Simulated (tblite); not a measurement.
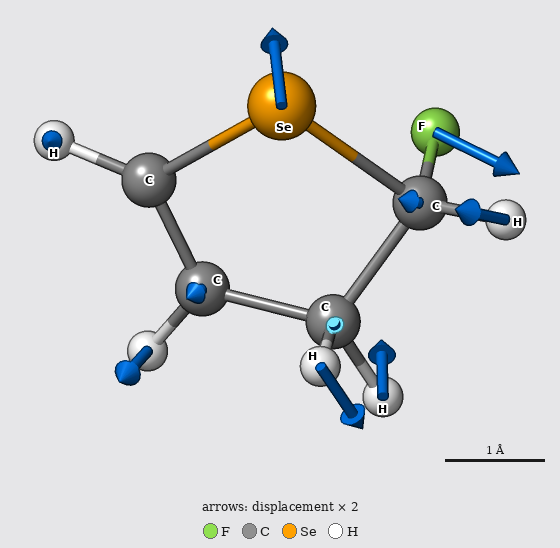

This is a relaxation of C4H5FSe. The starting structure is drawn; blue arrows show the displacements, magnified 2 times. The two geometries are superimposed by the best rigid fit.

Style: ball-and-stick. Shown at a tilt.

The calculation used GFN2-xTB geometry optimisation, gas phase in tblite. 

Q: What did the optimiser do to the structure, and how much energy did it gain?

A: The atom that moves furthest after the best rigid fit is the Se atom (0.56 Å). Largest moves by element: Se 0.56 Å, F 0.51 Å, H 0.50 Å, C 0.15 Å. Some distances before and after: C–Se 1.956 → 1.895 Å, C–C 1.450 → 1.498 Å, C–H 1.137 → 1.093 Å, C–H 1.102 → 1.078 Å. Among the angles between lasting bonds that change: C–C–Se 93.0° → 108.1°, F–C–H 117.6° → 106.2°, C–C–Se 105.3° → 115.2°. Among other motions, torsion angles change about C–C by about 35°, C–C by about 30°, C–Se by about 25°. Over 42 geometry steps the energy falls by 14.8 kcal/mol.

The GFN2-xTB geometry optimisation behind this (11 atoms in its input) took 0.2 s (wall time) on one thread of Arm Neoverse V1, with a peak memory of 0.18 GiB. The host was shared with other jobs.
